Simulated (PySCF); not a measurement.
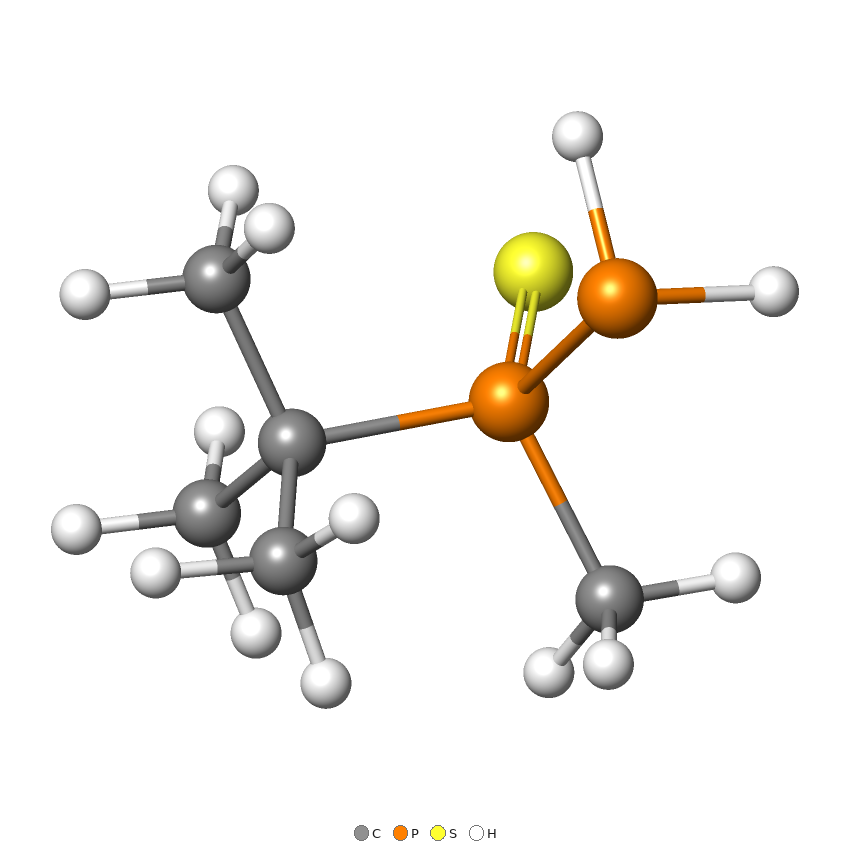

(Drawn from a calculation with PySCF.)

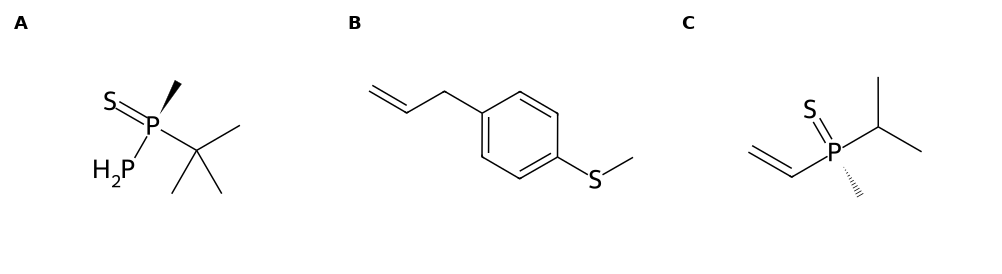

### The first picture shows one of the molecules drawn in the second. Which?

A, `CC(C)(C)[P@](C)(P)=S`.

Cost: 3 timed runs behind this (inputs of 21 to 23 atoms) took 2.5 to 3.5 min of wall time each, on one thread of various AMD EPYC and Intel Xeon processors. The hosts were shared with other jobs.
